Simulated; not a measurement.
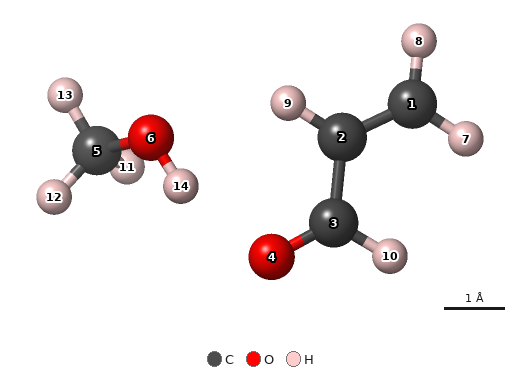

Figure 1. The input geometry (ball-and-stick view, seen at a tilt; atoms are numbered from 1 in the order of the input). Bond lengths as drawn: C–C 1.33 to 1.46 Å, C–H 1.08 to 1.11 Å, C–O 1.21 to 1.40 Å and H–O 0.97 Å.

C4H8O2: geometry relaxation

The run: geometry relaxation of C4H8O2. Method and program: RKS PBE-D4/def2-SVP.

The geometry comes from this level: GFN2-xTB. Figures and captions count atoms from 1; the log counts them from 0 in places.

## The input
```yaml
crystal:
  periodic: [false, false, false]
  atoms:
    - { symbol: C, position_ang: [2.08927, -1.75089, 0.58456] }
    - { symbol: C, position_ang: [1.00408, -1.01496, 0.36671] }
    - { symbol: C, position_ang: [-0.02506, -1.42901, -0.58253] }
    - { symbol: O, position_ang: [-1.02027, -0.79585, -0.84456] }
    - { symbol: C, position_ang: [-0.81102, 2.77678, -0.15047] }
    - { symbol: O, position_ang: [-0.83644, 1.6369, 0.66706] }
    - { symbol: H, position_ang: [2.24904, -2.68688, 0.07149] }
    - { symbol: H, position_ang: [2.85474, -1.44732, 1.27818] }
    - { symbol: H, position_ang: [0.83243, -0.07543, 0.87591] }
    - { symbol: H, position_ang: [0.17032, -2.40009, -1.07574] }
    - { symbol: H, position_ang: [-0.13618, 2.64542, -1.00489] }
    - { symbol: H, position_ang: [-1.8089, 3.02955, -0.52574] }
    - { symbol: H, position_ang: [-0.44682, 3.60085, 0.4629] }
    - { symbol: H, position_ang: [-1.14014, 0.88156, 0.13448] }
basis:
  gaussian: { orbitals: def2-SVP }
hamiltonian:
  xc: pbe
  dispersion: d4
relax:
  f_tol: 0.03
  max_steps: 200
```

Run on 4 threads of Intel Xeon (Granite Rapids), 64 GiB of memory available, shared host.

Launch command:
```bash
dft run input.yaml --threads 4 --pin off --max-ram 10240MiB --backend cpu --events-out ev --progress --plain --runs-dir out
```

## Log
```
The last accepted step is kept in [file] (removed where the run ends without a failure and the disk answers)
Engine: dft, x86_64-unknown-linux-gnu
Functional definition: PBE
  parameter kappa = 0.804
  parameter beta = 0.06672455060314922
  exchange = pbe_x(kappa = kappa, mu = beta*pi^2/3)
  correlation = pbe_c(beta = beta)
1382 factors; their error is unknown
mean field evaluation 1: about -8343.5933 eV, gradient 7.0e1 eV
mean field evaluation 2: about -8330.5769 eV, gradient 1.1e2 eV
mean field evaluation 4: about -8354.7603 eV, gradient 1.0e1 eV
mean field evaluation 8: about -8354.9700 eV, gradient 1.7e-1 eV
mean field evaluation 16: about -8354.9067 eV, gradient 2.1e-3 eV
mean field -8354.90668920 eV, -307.0371576688 hartree, gradient 1.3e-5 eV, S^2 0.000000; 0 other end points of the search recorded, 0 dependent functions left out
the calculation of the forces begins
reference -8354.90672408 eV, -307.0371589507 hartree; 24, 24 occupied and 100, 100 virtual orbitals, 1382 factors
relax step   1: F+E_penalty+E_count = -8355.11998873 eV  Δ(F+E_penalty+E_count) = +0.000e0 eV  max|allowed force component| = 1.346e0 eV/Å  Δτ_max = 0.0000 Å  (30 SCF iters, accepted)
these checks for a lower state are left out or cut short: starts, cluster_reference, orbital_swaps, neighbouring_geometries, increment
1382 factors; their error is unknown
mean field -8355.01491240 eV, -307.0411347981 hartree, gradient 2.6e-5 eV, S^2 0.000000; 0 other end points of the search recorded, 0 dependent functions left out
the calculation of the forces begins
reference -8355.01494701 eV, -307.0411360700 hartree; 24, 24 occupied and 100, 100 virtual orbitals, 1382 factors
relax step   2: F+E_penalty+E_count = -8355.23191735 eV  Δ(F+E_penalty+E_count) = -1.119e-1 eV  max|allowed force component| = 3.087e-1 eV/Å  Δτ_max = 0.1286 Å  (31 SCF iters, accepted)
these checks for a lower state are left out or cut short: starts, cluster_reference, orbital_swaps, neighbouring_geometries, increment
1382 factors; their error is unknown
mean field evaluation 32: about -8355.0231 eV, gradient 1.5e-3 eV
mean field -8355.02307451 eV, -307.0414347502 hartree, gradient 2.6e-5 eV, S^2 0.000000; 0 other end points of the search recorded, 0 dependent functions left out
the calculation of the forces begins
reference -8355.02310898 eV, -307.0414360168 hartree; 24, 24 occupied and 100, 100 virtual orbitals, 1382 factors
relax step   3: F+E_penalty+E_count = -8355.24051599 eV  Δ(F+E_penalty+E_count) = -8.599e-3 eV  max|allowed force component| = 1.206e-1 eV/Å  Δτ_max = 0.0741 Å  (32 SCF iters, accepted)
these checks for a lower state are left out or cut short: starts, cluster_reference, orbital_swaps, neighbouring_geometries, increment
1382 factors; their error is unknown
mean field -8355.02445872 eV, -307.0414856191 hartree, gradient 1.1e-5 eV, S^2 0.000000; 0 other end points of the search recorded, 0 dependent functions left out
the calculation of the forces begins
reference -8355.02449310 eV, -307.0414868825 hartree; 24, 24 occupied and 100, 100 virtual orbitals, 1382 factors
relax step   4: F+E_penalty+E_count = -8355.24290216 eV  Δ(F+E_penalty+E_count) = -2.386e-3 eV  max|allowed force component| = 1.032e-1 eV/Å  Δτ_max = 0.0594 Å  (32 SCF iters, accepted)
these checks for a lower state are left out or cut short: starts, cluster_reference, orbital_swaps, neighbouring_geometries, increment
1382 factors; their error is unknown
mean field -8355.02663421 eV, -307.0415655667 hartree, gradient 2.5e-5 eV, S^2 0.000000; 0 other end points of the search recorded, 0 dependent functions left out
the calculation of the forces begins
reference -8355.02666862 eV, -307.0415668315 hartree; 24, 24 occupied and 100, 100 virtual orbitals, 1382 factors
relax step   5: F+E_penalty+E_count = -8355.24605845 eV  Δ(F+E_penalty+E_count) = -3.156e-3 eV  max|allowed force component| = 5.277e-2 eV/Å  Δτ_max = 0.0623 Å  (30 SCF iters, accepted)
these checks for a lower state are left out or cut short: starts, cluster_reference, orbital_swaps, neighbouring_geometries, increment
1382 factors; their error is unknown
mean field -8355.02669950 eV, -307.0415679660 hartree, gradient 2.6e-5 eV, S^2 0.000000; 0 other end points of the search recorded, 0 dependent functions left out
the calculation of the forces begins
reference -8355.02673379 eV, -307.0415692263 hartree; 24, 24 occupied and 100, 100 virtual orbitals, 1382 factors
relax step   6: F+E_penalty+E_count = -8355.24731232 eV  Δ(F+E_penalty+E_count) = -1.254e-3 eV  max|allowed force component| = 2.847e-2 eV/Å  Δτ_max = 0.0625 Å  (31 SCF iters, accepted)
these checks for a lower state are left out or cut short: starts, cluster_reference, orbital_swaps, neighbouring_geometries, increment
1382 factors; their error is unknown
mean field -8355.02583512 eV, -307.0415362009 hartree, gradient 2.6e-5 eV, S^2 0.000000; 0 other end points of the search recorded, 0 dependent functions left out
the calculation of the forces begins
reference -8355.02586927 eV, -307.0415374558 hartree; 24, 24 occupied and 100, 100 virtual orbitals, 1382 factors
relax step   7: F+E_penalty+E_count = -8355.24793616 eV  Δ(F+E_penalty+E_count) = -6.238e-4 eV  max|allowed force component| = 6.118e-2 eV/Å  Δτ_max = 0.0814 Å  (32 SCF iters, accepted)
these checks for a lower state are left out or cut short: starts, cluster_reference, orbital_swaps, neighbouring_geometries, increment
1382 factors; their error is unknown
mean field evaluation 64: about -8355.0902 eV, gradient 2.5e-3 eV
mean field -8355.02599220 eV, -307.0415419733 hartree, gradient 2.6e-5 eV, S^2 0.000000; 0 other end points of the search recorded, 0 dependent functions left out
the calculation of the forces begins
reference -8355.02602633 eV, -307.0415432277 hartree; 24, 24 occupied and 100, 100 virtual orbitals, 1382 factors
relax step   8: F+E_penalty+E_count = -8355.24835317 eV  Δ(F+E_penalty+E_count) = -4.170e-4 eV  max|allowed force component| = 3.435e-2 eV/Å  Δτ_max = 0.0229 Å  (33 SCF iters, accepted)
these checks for a lower state are left out or cut short: starts, cluster_reference, orbital_swaps, neighbouring_geometries, increment
1382 factors; their error is unknown
mean field -8355.02584193 eV, -307.0415364510 hartree, gradient 2.6e-5 eV, S^2 0.000000; 0 other end points of the search recorded, 0 dependent functions left out
the calculation of the forces begins
reference -8355.02587605 eV, -307.0415377050 hartree; 24, 24 occupied and 100, 100 virtual orbitals, 1382 factors
relax step   9: F+E_penalty+E_count = -8355.24867599 eV  Δ(F+E_penalty+E_count) = -3.228e-4 eV  max|allowed force component| = 1.205e-2 eV/Å  Δτ_max = 0.0328 Å  (33 SCF iters, accepted)
these checks for a lower state are left out or cut short: starts, cluster_reference, orbital_swaps, neighbouring_geometries, increment
1382 factors; their error is unknown
mean field -8355.02543052 eV, -307.0415213319 hartree, gradient 2.6e-5 eV, S^2 0.000000; 0 other end points of the search recorded, 0 dependent functions left out
the calculation of the forces begins
reference -8355.02546464 eV, -307.0415225860 hartree; 24, 24 occupied and 100, 100 virtual orbitals, 1382 factors
relax step  10: F+E_penalty+E_count = -8355.24878248 eV  Δ(F+E_penalty+E_count) = -1.065e-4 eV  max|allowed force component| = 1.476e-2 eV/Å  Δτ_max = 0.0312 Å  (32 SCF iters, accepted)
1382 factors; their error is unknown
mean field evaluation 96: about -8355.0253 eV, gradient 2.6e-1 eV
```

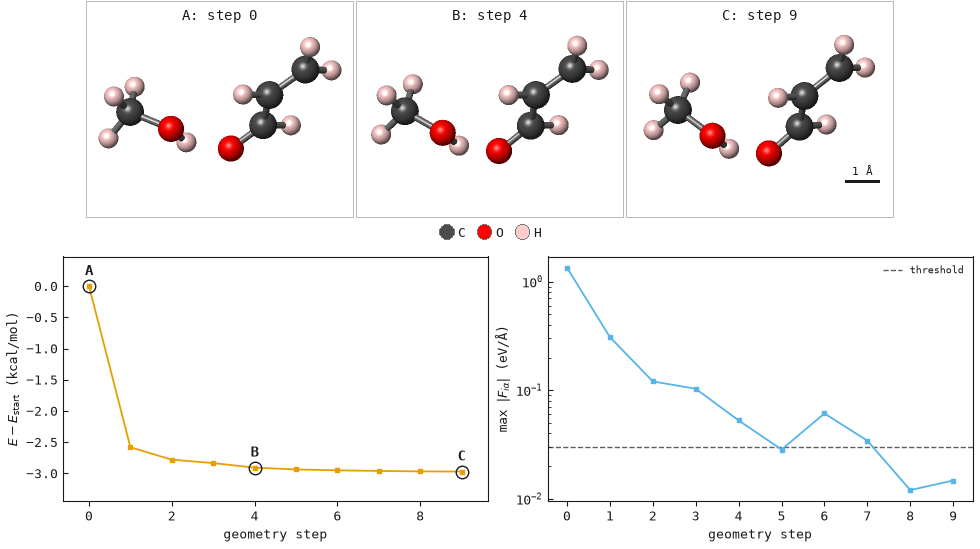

Figure 2. Frames of the relaxation (ball-and-stick view, seen at a tilt) above the curves, on which the letters mark them (the first geometry is step 0 here and step 1 in the log).

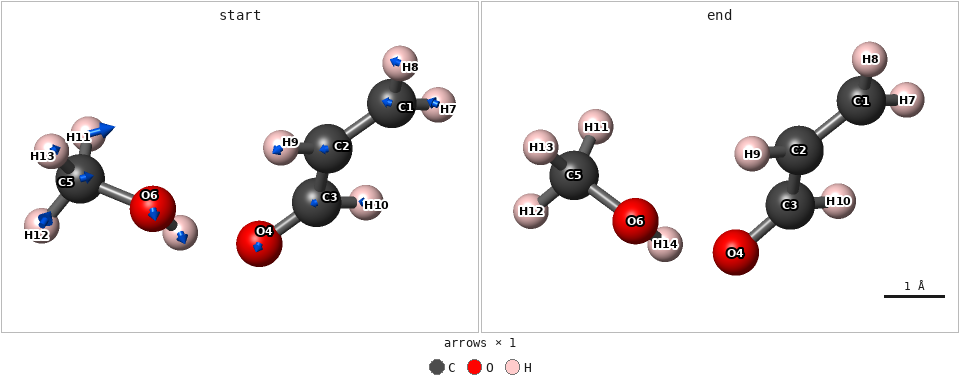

Figure 3. Before (left) and after (right) the relaxation, at one scale (ball-and-stick view, seen at a tilt). The blue arrows give the displacements, at true length. The largest move after the best rigid fit is that of H11, 0.49 Å. By element the largest moves are H 0.49 Å, C 0.24 Å, O 0.23 Å. Distances before and after: C1–H7 1.079 → 1.105 Å, C2–H9 1.082 → 1.106 Å, C3–H10 1.107 → 1.130 Å, C5–H11 1.097 → 1.119 Å. Over 9 geometry steps the energy falls by 2.97 kcal/mol. Largest force component: 1.3 eV/Å at the start, 0.015 eV/Å at the end. (Atoms are counted from 1 in the order of the input.)

```
mean field -8355.02543052 eV, -307.0415213319 hartree, gradient 2.8e-5 eV, S^2 0.000000; 1 other end points of the search recorded, 0 dependent functions left out
the calculation of the forces begins
reference -8355.02546464 eV, -307.0415225860 hartree; 24, 24 occupied and 100, 100 virtual orbitals, 1382 factors
Total energy: -8355.24881661 eV, -307.0497306193 hartree
Atom 0 at     2.074013    -1.580643     0.522971 Å, force     0.003931    -0.001659    -0.004312 eV/Å
Atom 1 at     0.931040    -0.879372     0.365819 Å, force    -0.004594    -0.004750     0.002604 eV/Å
Atom 2 at    -0.100694    -1.338169    -0.577927 Å, force     0.006298     0.003386    -0.000728 eV/Å
Atom 3 at    -1.170696    -0.767957    -0.773129 Å, force    -0.002712     0.002462    -0.000374 eV/Å
Atom 4 at    -0.681594     2.570642    -0.132304 Å, force    -0.005645    -0.008661     0.008024 eV/Å
Atom 5 at    -1.007786     1.559686     0.794139 Å, force     0.002673     0.001574    -0.014764 eV/Å
Atom 6 at     2.257078    -2.504839    -0.053514 Å, force    -0.000711     0.002147     0.001803 eV/Å
Atom 7 at     2.861253    -1.264454     1.224722 Å, force    -0.000947     0.001578    -0.000353 eV/Å
Atom 8 at     0.698097     0.048465     0.919972 Å, force     0.000880     0.001216     0.001807 eV/Å
Atom 9 at     0.146895    -2.284814    -1.142527 Å, force    -0.001546    -0.004784    -0.000274 eV/Å
Atom 10 at     0.142711     2.285276    -0.833598 Å, force     0.001885     0.002279    -0.000002 eV/Å
Atom 11 at    -1.550206     2.892046    -0.757580 Å, force     0.003065    -0.000824     0.000632 eV/Å
Atom 12 at    -0.337189     3.462125     0.432065 Å, force     0.000249     0.003131    -0.000466 eV/Å
Atom 13 at    -1.287873     0.772638     0.268251 Å, force    -0.002825     0.002905     0.006402 eV/Å
Dipole moment:     0.585073    -0.361687    -0.139063 e Å
```

## Trajectory as extended XYZ (Å, eV, eV/Å), 8 of the 10 frames kept, from step=1 to step=10
```
14
Properties=species:S:1:pos:R:3:forces:R:3 step=1 energy=-8355.11999
C     2.0893   -1.7509    0.5846    0.2858  -0.2553   0.0281
C     1.0041   -1.0150    0.3667   -0.5169   0.3052  -0.1044
C    -0.0251   -1.4290   -0.5825    0.8914  -0.3369   0.3510
O    -1.0203   -0.7958   -0.8446   -1.3457   0.8586  -0.3350
C    -0.8110    2.7768   -0.1505    0.0243  -0.7656   0.3190
O    -0.8364    1.6369    0.6671    0.0945  -0.0334   0.6760
H     2.2490   -2.6869    0.0715    0.1021  -0.7796  -0.4535
H     2.8547   -1.4473    1.2782    0.6153   0.2658   0.5809
H     0.8324   -0.0754    0.8759   -0.1683   0.7387   0.3056
H     0.1703   -2.4001   -1.0757    0.0984  -0.6899  -0.3789
H    -0.1362    2.6454   -1.0049    0.3825   0.1534  -0.6016
H    -1.8089    3.0295   -0.5257   -0.5530   0.3335  -0.3102
H    -0.4468    3.6008    0.4629    0.2010   0.6032   0.2269
H    -1.1401    0.8816    0.1345   -0.1115  -0.3979  -0.3039
14
Properties=species:S:1:pos:R:3:forces:R:3 step=2 energy=-8355.23192
C     2.0744   -1.7026    0.5860    0.0214  -0.0902  -0.0165
C     0.9851   -0.9513    0.3408   -0.0305   0.1253  -0.0541
C    -0.0503   -1.4021   -0.5997    0.2475  -0.0864   0.1061
O    -1.0609   -0.7720   -0.8804   -0.2828   0.1932  -0.0333
C    -0.7771    2.7075   -0.1291   -0.0490  -0.3087   0.1629
O    -0.8478    1.5747    0.7091    0.0572   0.1881   0.2141
H     2.2221   -2.6735    0.0937   -0.0056  -0.1878  -0.0893
H     2.8548   -1.3808    1.2831    0.1552   0.0834   0.1302
H     0.8238    0.0325    0.8065   -0.0921   0.1386   0.0852
H     0.1439   -2.4044   -1.0708    0.0026  -0.1554  -0.1041
H    -0.0715    2.5818   -0.9788    0.1186   0.0160  -0.1661
H    -1.7656    2.9941   -0.5498   -0.1253   0.0720  -0.0865
H    -0.4195    3.5546    0.4815    0.0665   0.1747   0.0642
H    -1.1363    0.8122    0.1654   -0.0837  -0.1628  -0.2127
14
Properties=species:S:1:pos:R:3:forces:R:3 step=4 energy=-8355.24290
C     2.0788   -1.6823    0.5752    0.0463  -0.0028  -0.1032
C     0.9864   -0.9225    0.3400    0.0253  -0.0012   0.0390
C    -0.0606   -1.3854   -0.5855    0.0141   0.0580  -0.0776
O    -1.0906   -0.7654   -0.8408    0.0487  -0.0558   0.0354
C    -0.7581    2.6710   -0.1243   -0.0323  -0.0263   0.0102
O    -0.9193    1.5619    0.7333    0.0117   0.0596  -0.0737
H     2.2248   -2.6503    0.0565   -0.0500   0.0722   0.0958
H     2.8738   -1.3603    1.2679   -0.0353  -0.0211  -0.0276
H     0.8116    0.0612    0.8172   -0.0339  -0.0710   0.0072
H     0.1401   -2.3814   -1.0833   -0.0254   0.0312   0.0336
H    -0.0030    2.5082   -0.9358   -0.0299  -0.0039   0.0423
H    -1.7117    2.9876   -0.6188    0.0590  -0.0230   0.0259
H    -0.4065    3.5318    0.4840   -0.0054  -0.0259  -0.0225
H    -1.1905    0.7964    0.1718    0.0071   0.0099   0.0152
14
Properties=species:S:1:pos:R:3:forces:R:3 step=5 energy=-8355.24606
C     2.0778   -1.6636    0.5619    0.0081   0.0251  -0.0167
C     0.9719   -0.9170    0.3537    0.0183  -0.0317  -0.0135
C    -0.0629   -1.3670   -0.5908   -0.0186   0.0028  -0.0020
O    -1.1049   -0.7606   -0.8263    0.0163   0.0082   0.0246
C    -0.7434    2.6494   -0.1321   -0.0179  -0.0090  -0.0210
O    -0.9244    1.5725    0.7585   -0.0085  -0.0396  -0.0173
H     2.2313   -2.6159    0.0231   -0.0107   0.0068   0.0176
H     2.8660   -1.3534    1.2658   -0.0077  -0.0087  -0.0061
H     0.7747    0.0430    0.8640   -0.0071   0.0141   0.0169
H     0.1523   -2.3455   -1.1133    0.0019   0.0058  -0.0051
H     0.0201    2.4550   -0.9266    0.0045  -0.0195   0.0079
H    -1.6862    2.9536   -0.6509    0.0165   0.0020   0.0127
H    -0.3919    3.5277    0.4490   -0.0094  -0.0091   0.0037
H    -1.2054    0.7925    0.2213    0.0145   0.0528  -0.0018
14
Properties=species:S:1:pos:R:3:forces:R:3 step=6 energy=-8355.24731
C     2.0793   -1.6431    0.5496   -0.0277   0.0251   0.0285
C     0.9631   -0.9062    0.3613    0.0136  -0.0270  -0.0102
C    -0.0704   -1.3531   -0.5861   -0.0214   0.0144  -0.0180
O    -1.1214   -0.7563   -0.8057    0.0175  -0.0137   0.0147
C    -0.7285    2.6260   -0.1354   -0.0042  -0.0052  -0.0259
O    -0.9478    1.5688    0.7703   -0.0046  -0.0003  -0.0069
H     2.2348   -2.5886    0.0010    0.0076  -0.0002  -0.0126
H     2.8664   -1.3382    1.2566    0.0026  -0.0012  -0.0083
H     0.7546    0.0420    0.8899    0.0057   0.0044  -0.0001
H     0.1566   -2.3172   -1.1307   -0.0036   0.0091   0.0094
H     0.0504    2.4034   -0.9087   -0.0132  -0.0112   0.0228
H    -1.6535    2.9372   -0.6816    0.0186  -0.0066   0.0141
H    -0.3756    3.5092    0.4375   -0.0057  -0.0113   0.0019
H    -1.2328    0.7867    0.2394    0.0148   0.0237  -0.0094
14
Properties=species:S:1:pos:R:3:forces:R:3 step=7 energy=-8355.24794
C     2.0774   -1.6156    0.5368   -0.0370   0.0257   0.0143
C     0.9486   -0.8929    0.3684    0.0256  -0.0085  -0.0196
C    -0.0821   -1.3387   -0.5826   -0.0570  -0.0189   0.0205
O    -1.1451   -0.7562   -0.7835    0.0417  -0.0200  -0.0116
C    -0.7075    2.5975   -0.1371    0.0043  -0.0258  -0.0286
O    -0.9769    1.5636    0.7839    0.0123   0.0612  -0.0316
H     2.2443   -2.5480   -0.0313    0.0055   0.0092  -0.0054
H     2.8648   -1.3114    1.2435    0.0035  -0.0014   0.0006
H     0.7270    0.0433    0.9146    0.0148  -0.0176  -0.0091
H     0.1547   -2.2925   -1.1417   -0.0001   0.0293   0.0043
H     0.0947    2.3422   -0.8783   -0.0520   0.0100   0.0530
H    -1.6076    2.9146   -0.7218    0.0389  -0.0266   0.0268
H    -0.3588    3.4866    0.4292    0.0019  -0.0121  -0.0019
H    -1.2584    0.7780    0.2572   -0.0023  -0.0045  -0.0116
14
Properties=species:S:1:pos:R:3:forces:R:3 step=9 energy=-8355.24868
C     2.0751   -1.5942    0.5286   -0.0002   0.0073  -0.0007
C     0.9387   -0.8838    0.3645   -0.0015  -0.0061  -0.0031
C    -0.0938   -1.3396   -0.5797    0.0060   0.0003   0.0026
O    -1.1601   -0.7640   -0.7788   -0.0090   0.0046  -0.0033
C    -0.6917    2.5813   -0.1330   -0.0052  -0.0120   0.0032
O    -0.9986    1.5618    0.7904    0.0018  -0.0045  -0.0119
H     2.2515   -2.5229   -0.0424    0.0002  -0.0009   0.0002
H     2.8629   -1.2812    1.2311    0.0017   0.0014   0.0009
H     0.7117    0.0493    0.9125    0.0012  -0.0016   0.0042
H     0.1490   -2.2899   -1.1402   -0.0007  -0.0041  -0.0006
H     0.1246    2.3063   -0.8478    0.0006   0.0046   0.0027
H    -1.5710    2.9012   -0.7439    0.0033   0.0003  -0.0001
H    -0.3458    3.4711    0.4330    0.0022   0.0042  -0.0009
H    -1.2774    0.7752    0.2631   -0.0007   0.0067   0.0068
14
Properties=species:S:1:pos:R:3:forces:R:3 step=10 energy=-8355.24878
C     2.0740   -1.5806    0.5230    0.0039  -0.0017  -0.0043
C     0.9310   -0.8794    0.3658   -0.0046  -0.0047   0.0026
C    -0.1007   -1.3382   -0.5779    0.0063   0.0034  -0.0007
O    -1.1707   -0.7680   -0.7731   -0.0027   0.0025  -0.0004
C    -0.6816    2.5706   -0.1323   -0.0056  -0.0087   0.0080
O    -1.0078    1.5597    0.7941    0.0027   0.0016  -0.0148
H     2.2571   -2.5048   -0.0535   -0.0007   0.0021   0.0018
H     2.8613   -1.2645    1.2247   -0.0009   0.0016  -0.0004
H     0.6981    0.0485    0.9200    0.0009   0.0012   0.0018
H     0.1469   -2.2848   -1.1425   -0.0015  -0.0048  -0.0003
H     0.1427    2.2853   -0.8336    0.0019   0.0023   0.0000
H    -1.5502    2.8920   -0.7576    0.0031  -0.0008   0.0006
H    -0.3372    3.4621    0.4321    0.0002   0.0031  -0.0005
H    -1.2879    0.7726    0.2683   -0.0028   0.0029   0.0064
```

## Summary

- outcome: converged
- total energy: −8355.2488 eV
- mean-field energy: −8355.0255 eV
- SCF solution under orbital rotations: stable
- largest force (length of the vector) at the end: 0.015 eV/Å
- wall time: 8.1 s (CPU time 28 s)
- peak memory: 0.17 GiB
